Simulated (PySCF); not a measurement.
Run report: C4H8O3, NMR shielding calculation

System: C4H8O3 (2-methoxy-1,3-dioxolane), SMILES COC1OCCO1.
Method: GIAO PBE0/pcSseg-1 NMR shielding, non-relativistic, gas phase (PySCF 2.14.0).

The geometry comes from this level: GFN2-xTB, NEB image 2 of 0 to 8. It belongs to a series of runs on one base structure; here: NEB image 2 of 0 to 8. Figures and captions count atoms from 1; the log counts them from 0 in places.

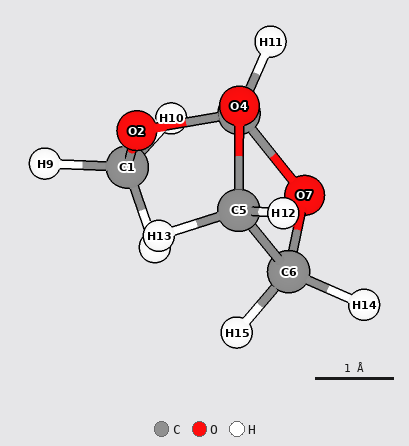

Figure 1. The input geometry (ball-and-stick view, seen at an oblique angle; atoms are numbered from 1 in the order of the input).

**Input file**
```
{"job": {"kind": "nmr", "xc": "PBE0", "basis": "pcSseg-1", "pop": false}, "charge": 0, "multiplicity": 1}
C      2.053400     0.120200     0.647600
O      1.034500    -0.817900     0.369500
C      0.310400    -0.564900    -0.801600
O     -0.848100    -1.309200    -0.765400
C     -1.742100    -0.562000     0.047700
C     -1.239900     0.892400    -0.102400
O     -0.076200     0.766900    -0.906100
H      1.629300     1.084400     0.946300
H      2.624700    -0.301200     1.470900
H      2.698200     0.273400    -0.221400
H      0.898200    -0.830300    -1.694700
H     -2.750100    -0.718400    -0.335200
H     -1.675000    -0.898100     1.087100
H     -1.937700     1.541600    -0.632200
H     -0.984000     1.330900     0.868100
```

The first line tells a small driver script what to run in PySCF; the rest is the geometry in Å.

Hardware: 1 CPU thread, shared host.

Launch command:
```bash
OMP_NUM_THREADS=1 python <driver script> task.json out
```

**Log**
```
coarse grid: 12568 points
cycle   1  E = -382.2132767976  dE =  1.167e+00  |g| = 8.668e-01  |ddm| = 3.312e+00
cycle   2  E = -382.1056504929  dE =  1.076e-01  |g| = 1.183e+00  |ddm| = 1.231e+00
cycle   3  E = -382.3429864540  dE = -2.373e-01  |g| = 6.284e-02  |ddm| = 7.443e-01
cycle   4  E = -382.3435964533  dE = -6.100e-04  |g| = 2.690e-02  |ddm| = 4.819e-02
cycle   5  E = -382.3437267197  dE = -1.303e-04  |g| = 1.020e-02  |ddm| = 2.248e-02
cycle   6  E = -382.3437437427  dE = -1.702e-05  |g| = 2.862e-03  |ddm| = 7.471e-03
cycle   7  E = -382.3437452904  dE = -1.548e-06  |g| = 3.919e-04  |ddm| = 2.001e-03
final grid: 121432 points
cycle   8  E = -382.4187124872  dE = -2.800e-05  |g| = 1.594e-02  |ddm| = 2.631e-02
cycle   9  E = -382.4186714897  dE =  4.100e-05  |g| = 2.221e-02  |ddm| = 1.981e-02
cycle  10  E = -382.4187571421  dE = -8.565e-05  |g| = 8.924e-04  |ddm| = 1.186e-02
cycle  11  E = -382.4187573151  dE = -1.730e-07  |g| = 1.895e-04  |ddm| = 8.756e-04
cycle  12  E = -382.4187573215  dE = -6.385e-09  |g| = 6.728e-05  |ddm| = 1.575e-04
cycle  13  E = -382.4187573221  dE = -6.269e-10  |g| = 2.882e-05  |ddm| = 5.721e-05
```

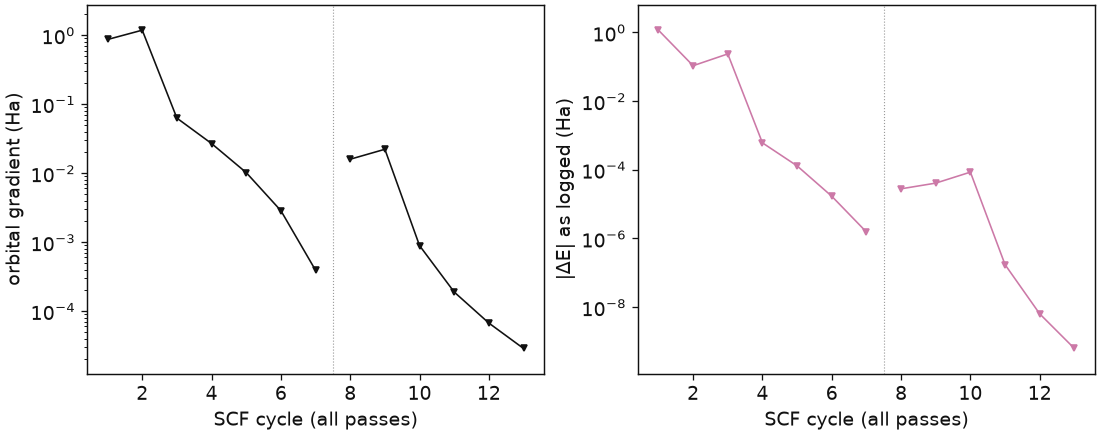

Figure 2. Convergence of the self-consistent field: orbital gradient and size of the energy change against the SCF cycle. The dotted line marks the change from a coarse to the final integration grid. The first 7 cycles use a coarse grid, the final grid takes over at cycle 8, and the field converges after 13 cycles in all.

```
converged SCF energy = -382.4187573221

GIAO shielding tensors (ppm)
atom      isotropic    diamagn.    paramagn.     s11        s22        s33       span
  0 C      133.381     244.848    -111.468    105.073    114.398    180.671     75.598
  1 O      263.045     399.766    -136.721    207.271    238.891    342.974    135.703
  2 C       66.310     243.819    -177.509     40.863     72.524     85.542     44.679
  3 O      230.658     396.944    -166.285    153.175    220.661    318.139    164.964
  4 C      120.824     247.426    -126.602     83.913    109.345    169.214     85.301
  5 C      121.892     246.330    -124.438     86.490    110.199    168.988     82.498
  6 O      238.391     398.428    -160.037    163.701    224.657    326.814    163.114
  7 H       28.364      30.488      -2.124     23.370     27.483     34.238     10.868
  8 H       28.195      28.600      -0.404     24.099     25.872     34.616     10.517
  9 H       28.554      29.044      -0.490     25.026     25.590     35.046     10.020
 10 H       25.683      29.155      -3.472     22.142     23.715     31.191      9.049
 11 H       27.637      28.456      -0.819     23.560     25.526     33.826     10.265
 12 H       27.477      30.115      -2.638     24.150     24.963     33.316      9.166
 13 H       27.671      28.898      -1.227     23.245     25.488     34.279     11.034
 14 H       27.782      30.660      -2.878     24.056     25.895     33.396      9.340
```

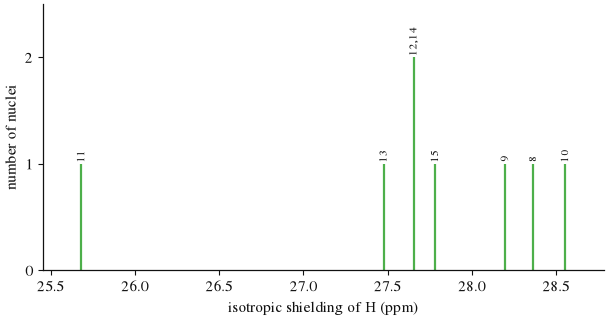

Figure 3. Isotropic shieldings of the hydrogen nuclei in this fixed geometry, labelled by atom number; shielding grows to the right, so chemical shift grows to the left. The least shielded is H11 (25.7 ppm), the most shielded H10 (28.6 ppm).

**Summary**

```csv
quantity,value
outcome,converged
total energy,−382.418757 hartree
HOMO,−7.79 eV
LUMO,1.39 eV
dipole moment,1.95 D
"isotropic shielding, C",66.3 to 133.4 ppm
"isotropic shielding, O",230.7 to 263.0 ppm
"isotropic shielding, H",25.7 to 28.6 ppm
wall time,39 s
peak memory,0.76 GiB
```

Hardware used: one thread of Intel Xeon at 2.5 GHz. The machine was shared with other jobs.
